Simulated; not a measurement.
# The pair FH···C₂H₆O: a pair, distance and angle

Aim: map the energy of the pair FH···C₂H₆O over two coordinates, and find its wells, ridges and stiffness.

The runs use an electronic-structure code; RKS PBE-D4/def2-SVPD.

### 1 Starting geometry

11 atoms, charge 0, spin multiplicity 1.

Atoms are counted from 1 here; the program's logs count them from 0.

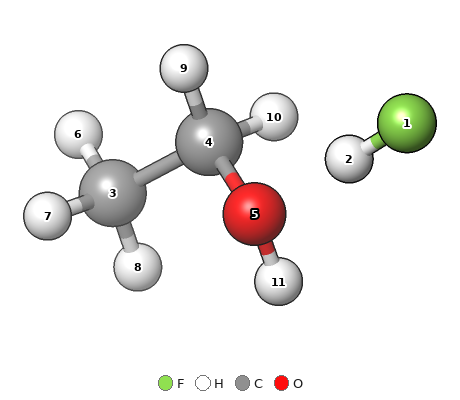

Start geometry, drawn with fluorine green, hydrogen white, carbon grey, oxygen red; atoms are numbered from 1 in the order of the file.

Coordinates:

```xyz
11
C2H7FO
F     0.39104    0.67829   -3.19164
H     0.37781    0.21890   -2.34224
C    -0.04526   -0.26811    1.52098
C    -0.11112    0.39783    0.15671
O     0.30253   -0.48777   -0.90375
H    -0.33468    0.45264    2.30987
H     0.97777   -0.62999    1.73426
H    -0.74322   -1.12719    1.58322
H     0.58721    1.25290    0.09620
H    -1.13096    0.78711   -0.05068
H    -0.27103   -1.27451   -0.91294
```

This geometry comes from a loose relaxation at PBE in a small basis, which is not shown.

### 2 Relaxing the molecule

Input file input.yaml:

```yaml
crystal:
  periodic: [false, false, false]
  atoms:
    - { symbol: F, position_ang: [0.391043, 0.67829, -3.19164] }
    - { symbol: H, position_ang: [0.377814, 0.218896, -2.342237] }
    - { symbol: C, position_ang: [-0.045261, -0.26811, 1.520981] }
    - { symbol: C, position_ang: [-0.111121, 0.397833, 0.15671] }
    - { symbol: O, position_ang: [0.302532, -0.487774, -0.903749] }
    - { symbol: H, position_ang: [-0.334676, 0.45264, 2.309868] }
    - { symbol: H, position_ang: [0.977766, -0.629988, 1.734263] }
    - { symbol: H, position_ang: [-0.743216, -1.127189, 1.583222] }
    - { symbol: H, position_ang: [0.587206, 1.252904, 0.096201] }
    - { symbol: H, position_ang: [-1.130958, 0.787108, -0.050677] }
    - { symbol: H, position_ang: [-0.271029, -1.274508, -0.912941] }
basis:
  gaussian: { orbitals: def2-SVPD }
hamiltonian:
  xc: pbe
  dispersion: d4
output:
  forces: true
relax:
  f_tol: 0.003
  max_steps: 120
```

Run with:

```console
dft run input.yaml --threads 1 --pin off --max-ram 2560MiB --backend cpu --events-out ev --progress --plain --runs-dir out
```

What it wrote:

```text
Warning: RAYON_NUM_THREADS=1 ignored (pool sized by the plan → 1); use --threads N
The last accepted step is kept in <dir> (removed where the run ends without a failure and the disk answers)
Engine: dft, x86_64-unknown-linux-gnu
Functional definition: PBE
  parameter kappa = 0.804
  parameter beta = 0.06672455060314922
  exchange = pbe_x(kappa = kappa, mu = beta*pi^2/3)
  correlation = pbe_c(beta = beta)
1156 factors; their error is unknown
mean field evaluation 1: about -6930.3843 eV, gradient 6.8e1 eV
mean field evaluation 2: about -6910.2718 eV, gradient 1.2e2 eV
mean field evaluation 4: about -6939.9610 eV, gradient 7.4e0 eV
mean field evaluation 8: about -6940.0724 eV, gradient 1.3e-1 eV
mean field evaluation 16: about -6940.0119 eV, gradient 1.7e-4 eV
mean field -6940.01192496 eV, -255.0407341332 hartree, gradient 7.4e-5 eV, S^2 0.000000; 0 other end points of the search recorded, 0 dependent functions left out
the calculation of the forces begins
reference -6940.01197166 eV, -255.0407358493 hartree; 18, 18 occupied and 124, 124 virtual orbitals, 1156 factors
relax step   1: F+E_penalty+E_count = -6940.13646183 eV  Δ(F+E_penalty+E_count) = +0.000e0 eV  max|allowed force component| = 1.582e-2 eV/Å  Δτ_max = 0.0000 Å  (27 SCF iters, accepted)
these checks for a lower state are left out or cut short: starts, cluster_reference, orbital_swaps, neighbouring_geometries, increment
1156 factors; their error is unknown
mean field -6940.01193174 eV, -255.0407343822 hartree, gradient 7.3e-6 eV, S^2 0.000000; 0 other end points of the search recorded, 0 dependent functions left out
the calculation of the forces begins
reference -6940.01197843 eV, -255.0407360983 hartree; 18, 18 occupied and 124, 124 virtual orbitals, 1156 factors
relax step   2: F+E_penalty+E_count = -6940.13647747 eV  Δ(F+E_penalty+E_count) = -1.565e-5 eV  max|allowed force component| = 7.647e-3 eV/Å  Δτ_max = 0.0011 Å  (22 SCF iters, accepted)
these checks for a lower state are left out or cut short: starts, cluster_reference, orbital_swaps, neighbouring_geometries, increment
1156 factors; their error is unknown
mean field -6940.01194077 eV, -255.0407347143 hartree, gradient 7.1e-5 eV, S^2 0.000000; 0 other end points of the search recorded, 0 dependent functions left out
the calculation of the forces begins
reference -6940.01198747 eV, -255.0407364303 hartree; 18, 18 occupied and 124, 124 virtual orbitals, 1156 factors
relax step   3: F+E_penalty+E_count = -6940.13647988 eV  Δ(F+E_penalty+E_count) = -2.405e-6 eV  max|allowed force component| = 3.445e-3 eV/Å  Δτ_max = 0.0010 Å  (19 SCF iters, accepted)
these checks for a lower state are left out or cut short: starts, cluster_reference, orbital_swaps, neighbouring_geometries, increment
1156 factors; their error is unknown
mean field evaluation 32: about -6940.0120 eV, gradient 1.1e-4 eV
mean field -6940.01195706 eV, -255.0407353129 hartree, gradient 1.1e-5 eV, S^2 0.000000; 0 other end points of the search recorded, 0 dependent functions left out
the calculation of the forces begins
reference -6940.01200376 eV, -255.0407370290 hartree; 18, 18 occupied and 124, 124 virtual orbitals, 1156 factors
relax step   4: F+E_penalty+E_count = -6940.13648177 eV  Δ(F+E_penalty+E_count) = -1.888e-6 eV  max|allowed force component| = 1.681e-3 eV/Å  Δτ_max = 0.0022 Å  (31 SCF iters, accepted)
1156 factors; their error is unknown
mean field -6940.01195706 eV, -255.0407353129 hartree, gradient 1.6e-5 eV, S^2 0.000000; 1 other end points of the search recorded, 0 dependent functions left out
the calculation of the forces begins
reference -6940.01200376 eV, -255.0407370290 hartree; 18, 18 occupied and 124, 124 virtual orbitals, 1156 factors
Total energy: -6940.13652847 eV, -255.0453132276 hartree
Atom 0 at     0.394426     0.676030    -3.192592 Å, force     0.000289     0.000638    -0.001681 eV/Å
Atom 1 at     0.379053     0.218392    -2.342797 Å, force    -0.000074    -0.000396     0.001445 eV/Å
Atom 2 at    -0.044636    -0.268587     1.520780 Å, force     0.000307    -0.000093     0.000759 eV/Å
Atom 3 at    -0.112321     0.398928     0.157618 Å, force     0.000182    -0.000312    -0.001665 eV/Å
Atom 4 at     0.300748    -0.486430    -0.903622 Å, force    -0.000663    -0.000672     0.001012 eV/Å
Atom 5 at    -0.333762     0.451474     2.310419 Å, force     0.000061    -0.000069    -0.000095 eV/Å
Atom 6 at     0.978852    -0.629939     1.732968 Å, force    -0.000122     0.000018    -0.000059 eV/Å
Atom 7 at    -0.741980    -1.128100     1.583258 Å, force    -0.000008    -0.000226     0.000049 eV/Å
Atom 8 at     0.585578     1.254218     0.096267 Å, force     0.000006     0.000295     0.000048 eV/Å
Atom 9 at    -1.132543     0.787047    -0.049578 Å, force    -0.000316     0.000190     0.000333 eV/Å
Atom 10 at    -0.273314    -1.272931    -0.912721 Å, force     0.000338     0.000628    -0.000146 eV/Å
Dipole moment:    -0.293000    -0.304592     0.879494 e Å
```

Wall time 43 s (1 thread of Intel Xeon at 2.50GHz (Skylake/Cascade Lake), shared host); peak memory 0.16 GiB.

The steps of the relaxation:

| step | energy from step 1 (eV) | largest force component (eV/Å) |
| --- | --- | --- |
| 1 | 0.0000 | 0.0158 |
| 2 | 0.0000 | 0.0076 |
| 3 | 0.0000 | 0.0034 |
| 4 | 0.0000 | 0.0017 |

Distances of close pairs at the start and the end, largest changes first:

```csv
bond,before (Å),after (Å),change (Å)
F1–H2,0.966,0.965,-0.000
C4–O5,1.442,1.442,+0.000
C3–C4,1.520,1.519,-0.000
O5–H11,0.974,0.974,+0.000
C4–H10,1.111,1.111,-0.000
C4–H9,1.106,1.106,-0.000
C3–H7,1.106,1.106,+0.000
C3–H8,1.109,1.109,-0.000
```

### 3 The part C₂H₆O alone, at the geometry typed

Input file input.yaml:

```yaml
crystal:
  periodic: [false, false, false]
  atoms:
    - { symbol: C, position_ang: [-0.044636, -0.268587, 1.52078] }
    - { symbol: C, position_ang: [-0.112321, 0.398928, 0.157618] }
    - { symbol: O, position_ang: [0.300748, -0.48643, -0.903622] }
    - { symbol: H, position_ang: [-0.333762, 0.451474, 2.310419] }
    - { symbol: H, position_ang: [0.978852, -0.629939, 1.732968] }
    - { symbol: H, position_ang: [-0.74198, -1.1281, 1.583258] }
    - { symbol: H, position_ang: [0.585578, 1.254218, 0.096267] }
    - { symbol: H, position_ang: [-1.132543, 0.787047, -0.049578] }
    - { symbol: H, position_ang: [-0.273314, -1.272931, -0.912721] }
basis:
  gaussian: { orbitals: def2-SVPD }
hamiltonian:
  xc: pbe
  dispersion: d4
output:
  forces: true
```

Run with:

```console
dft run input.yaml --threads 1 --pin off --max-ram 2560MiB --backend cpu --events-out ev --progress --plain --runs-dir out
```

What it wrote:

```text
Warning: RAYON_NUM_THREADS=1 ignored (pool sized by the plan → 1); use --threads N
[... 6 set-up lines as earlier in the session ...]
907 factors; their error is unknown
mean field evaluation 1: about -4201.8191 eV, gradient 6.3e1 eV
mean field evaluation 2: about -4176.9102 eV, gradient 1.2e2 eV
mean field evaluation 4: about -4210.6309 eV, gradient 9.1e0 eV
mean field evaluation 8: about -4210.7995 eV, gradient 1.3e-1 eV
mean field evaluation 16: about -4210.7485 eV, gradient 7.7e-5 eV
mean field -4210.74845510 eV, -154.7421515770 hartree, gradient 2.3e-5 eV, S^2 0.000000; 0 other end points of the search recorded, 0 dependent functions left out
the calculation of the forces begins
reference -4210.74849644 eV, -154.7421530962 hartree; 13, 13 occupied and 98, 98 virtual orbitals, 907 factors
Total energy: -4210.84857553 eV, -154.7458309352 hartree
Atom 0 at    -0.044636    -0.268587     1.520780 Å, force    -0.044511     0.097039     0.114165 eV/Å
Atom 1 at    -0.112321     0.398928     0.157618 Å, force     0.121927    -0.489023    -0.428308 eV/Å
Atom 2 at     0.300748    -0.486430    -0.903622 Å, force    -0.015807     0.227209     0.113505 eV/Å
Atom 3 at    -0.333762     0.451474     2.310419 Å, force    -0.006122     0.002890     0.072278 eV/Å
Atom 4 at     0.978852    -0.629939     1.732968 Å, force     0.004572    -0.006832    -0.014473 eV/Å
Atom 5 at    -0.741980    -1.128100     1.583258 Å, force     0.002973    -0.002703    -0.012730 eV/Å
Atom 6 at     0.585578     1.254218     0.096267 Å, force     0.023268     0.028985     0.024953 eV/Å
Atom 7 at    -1.132543     0.787047    -0.049578 Å, force    -0.071906     0.047864     0.051182 eV/Å
Atom 8 at    -0.273314    -1.272931    -0.912721 Å, force    -0.014395     0.094571     0.079429 eV/Å
Dipole moment:    -0.248629    -0.046659     0.250613 e Å
```

It took 5.6 s on 1 thread of Intel Xeon at 2.50GHz (Skylake/Cascade Lake), shared host; peak memory 0.12 GiB.

### 4 The part HF alone, at the geometry typed

Input file input.yaml:

```yaml
crystal:
  periodic: [false, false, false]
  atoms:
    - { symbol: F, position_ang: [0.394426, 0.67603, -3.192592] }
    - { symbol: H, position_ang: [0.379053, 0.218392, -2.342797] }
basis:
  gaussian: { orbitals: def2-SVPD }
hamiltonian:
  xc: pbe
  dispersion: d4
output:
  forces: true
```

Run with:

```console
dft run input.yaml --threads 1 --pin off --max-ram 2560MiB --backend cpu --events-out ev --progress --plain --runs-dir out
```

What it wrote:

```text
Warning: RAYON_NUM_THREADS=1 ignored (pool sized by the plan → 1); use --threads N
[... 6 set-up lines as earlier in the session ...]
249 factors; their error is unknown
mean field evaluation 1: about -2727.1065 eV, gradient 3.2e1 eV
mean field evaluation 2: about -2720.7835 eV, gradient 7.2e1 eV
mean field evaluation 4: about -2728.7304 eV, gradient 3.3e-1 eV
mean field evaluation 8: about -2728.7208 eV, gradient 7.0e-4 eV
mean field -2728.72080774 eV, -100.2786400911 hartree, gradient 6.0e-5 eV, S^2 0.000000; 0 other end points of the search recorded, 0 dependent functions left out
the calculation of the forces begins
reference -2728.72083470 eV, -100.2786410817 hartree; 5, 5 occupied and 26, 26 virtual orbitals, 249 factors
Total energy: -2728.72274705 eV, -100.2787113594 hartree
Atom 0 at     0.394426     0.676030    -3.192592 Å, force    -0.025664    -0.763981     1.418648 eV/Å
Atom 1 at     0.379053     0.218392    -2.342797 Å, force     0.025664     0.763981    -1.418648 eV/Å
Dipole moment:    -0.006110    -0.181878     0.337733 e Å
```

It took 1 s on 1 thread of Intel Xeon at 2.50GHz (Skylake/Cascade Lake), shared host; peak memory 0.073 GiB.

### 5 Setting up the map

First coordinate, distance O5···H2: 9 values from 1.348 to 2.748 Å. Second coordinate, turn of F1, H2 about O5: 9 values from −60 to 60 °.

Nothing else is relaxed (both partners rigid). Energies count from the two partners far apart, frozen as in the relaxed pair, each in its own basis (no counterpoise correction). Points are written as (first, second).

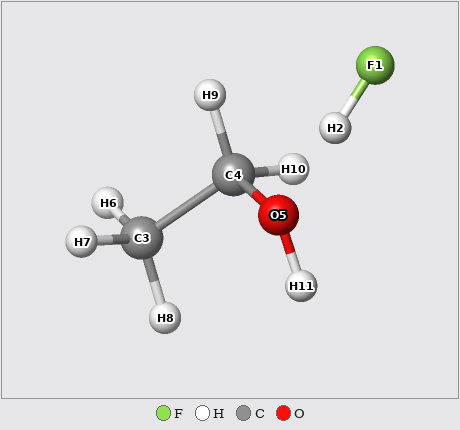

The geometry at (1.348 Å, −30°).

Below, 3 of the grid's runs; all are launched alike.

(Part 1 of 2 ends here.)
